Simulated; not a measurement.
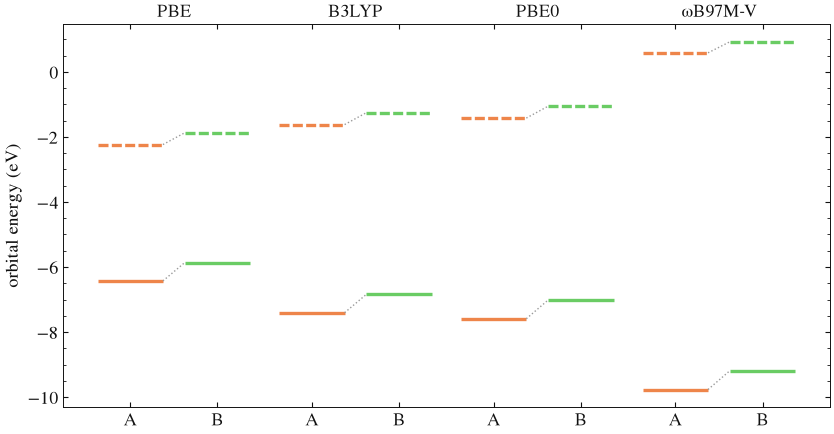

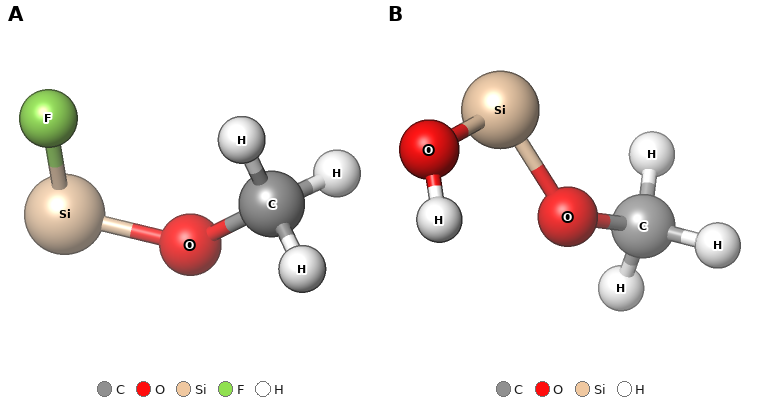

One change: A, CH₃FOSi (SMILES CO[Si]F), becomes B, CH₄O₂Si (SMILES CO[Si]O). F on Si is replaced by OH. HOMO (solid) and LUMO (dashed) computed in def2-TZVPP at PBE0-D4/def2-TZVP geometries, both minima by their frequencies, gas phase. Empty levels above zero depend strongly on the basis.

**What does the change do to HOMO and LUMO?**

PBE: the HOMO rises by 0.56 eV, the LUMO rises by 0.36 eV, and the separation goes from 4.19 to 3.99 eV. B3LYP: the HOMO rises by 0.57 eV, the LUMO rises by 0.37 eV, and the separation goes from 5.79 to 5.59 eV. PBE0: the HOMO rises by 0.58 eV, the LUMO rises by 0.37 eV, and the separation goes from 6.17 to 5.96 eV. ωB97M-V: the HOMO rises by 0.58 eV, the LUMO rises by 0.34 eV, and the separation goes from 10.35 to 10.11 eV.

**Do the functionals agree on the effect?**

They agree on the direction for both levels; the HOMO shift lies between 0.56 and 0.58 eV and the LUMO shift between 0.34 and 0.37 eV, while the separations themselves differ by up to 6.2 eV between functionals.

Known limits of this run: one conformer of each flexible molecule.
